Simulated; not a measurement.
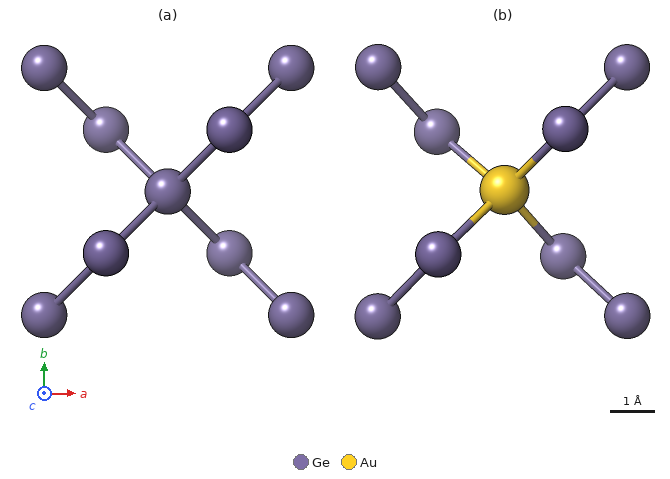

Left: perfect Ge. Right: the same region with one point defect, after relaxing the atoms in a supercell of 64 sites. Style: ball-and-stick. Shown: the atoms within 4.6 Å of one point, in a slice 3.4 Å thick across the line of sight, along the c axis.

Theory: DFT, HSE06, PAW, plane waves. Set-up: plane-wave cutoff 420 eV; k-point mesh 1 × 1 × 1; mesh shifted by (0.25, 0.25, 0.25); collinear spin. Fermi-Dirac smearing of 0.01 eV. The axes drawn are those of the host's conventional cell.

Question: Which defect is it?

Answer: A germanium atom is replaced by gold.

The charge state of the cell is 0.

Question: What does the relaxation do around it?

Answer: In the host the Ge atom has 4 Ge at 2.46 Å; the Au atom ends with 4 Ge at 2.43 to 2.50 Å. Of the host's atoms, a germanium atom moves furthest from its site, by 0.11 Å. The Au atom itself moves 0.06 Å from where it was put.

Cost: a run of the HSE06 relaxation behind this (64 atoms in its input) took 4.3 min (wall time) on one NVIDIA H100 GPU, with 11 threads of AMD EPYC 7R13. The machine was shared, and the program was a development build.
